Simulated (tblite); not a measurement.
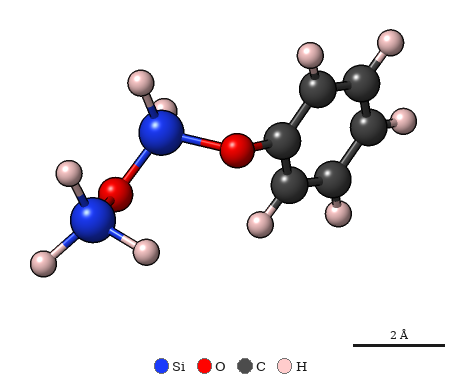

C$_{6}$H$_{10}$O$_{2}$Si$_{2}$, before the relaxation. A ball-and-stick model, seen at a tilt.

These are results of tblite 0.8.0, GFN2-xTB geometry optimisation, gas phase, not measurements.

```xyz
20

Si    4.0539   -0.0680   -0.9037
O     2.9071   -0.4427    0.2787
Si    1.6612    0.6900    0.4696
O     0.4295    0.5698   -0.7866
C    -0.8709    0.1963   -0.4048
C    -1.1122   -1.1437   -0.2403
C    -2.3481   -1.5903    0.1166
C    -3.3449   -0.6325    0.3021
C    -3.0928    0.7142    0.1192
C    -1.8467    1.1597   -0.2385
H     4.5780    1.2807   -0.8183
H     3.3991   -0.3556   -2.2049
H     5.2049   -0.9650   -0.7354
H     0.9725    0.3010    1.7217
H     2.1018    2.0884    0.5580
H    -0.3125   -1.8666   -0.3696
H    -2.5460   -2.6476    0.2641
H    -4.3344   -0.9437    0.5764
H    -3.9025    1.4486    0.2697
H    -1.6021    2.2175   -0.3865
```

Q: Where does the relaxation end?

A: After 200 geometry steps the energy has fallen by 94.2 kJ/mol. The largest move after the best rigid fit is that of H15, 1.62 Å. Largest moves by element: H 1.62 Å, O 1.37 Å, C 0.79 Å, Si 0.71 Å. Some distances before and after: Si1–Si3 2.861 → 3.196 Å, Si3–O4 1.763 → 1.622 Å, O2–Si3 1.695 → 1.606 Å, Si1–O2 1.689 → 1.618 Å. Bond angles that change, for instance: Si1–O2–Si3 115.4° → 165.0°, Si3–O4–C5 118.1° → 133.1°, O2–Si1–H11 114.2° → 104.0°. Among other motions, torsion angles change about O4–C5 by about 100°, Si3–O4 by about 60°.

Final geometry:

```xyz
20

Si    4.2750   -0.1130   -0.7910
O     2.9909    0.7683   -0.3524
Si    1.5299    1.2688    0.0877
O     0.5461    0.0163   -0.2218
C    -0.7816   -0.1695   -0.0765
C    -1.3187   -1.3977   -0.4537
C    -2.6745   -1.6311   -0.3213
C    -3.5082   -0.6471    0.1836
C    -2.9750    0.5746    0.5574
C    -1.6189    0.8162    0.4309
H     5.3404    0.8737   -0.9547
H     3.9588   -0.7975   -2.0429
H     4.5573   -1.0633    0.2835
H     1.5813    1.5576    1.5179
H     1.2109    2.4159   -0.7559
H    -0.6591   -2.1555   -0.8477
H    -3.0810   -2.5882   -0.6131
H    -4.5671   -0.8306    0.2850
H    -3.6182    1.3480    0.9510
H    -1.1932    1.7644    0.7215
```

After the run, drawn alike:

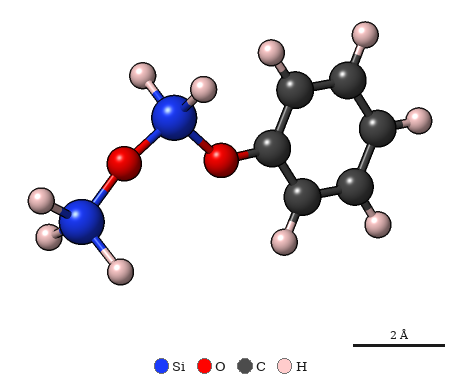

The GFN2-xTB geometry optimisation behind this (20 atoms in its input) took 1.7 s on one thread of Arm Neoverse V2, with a peak memory of 0.18 GiB. The host was shared, so the time is rough.
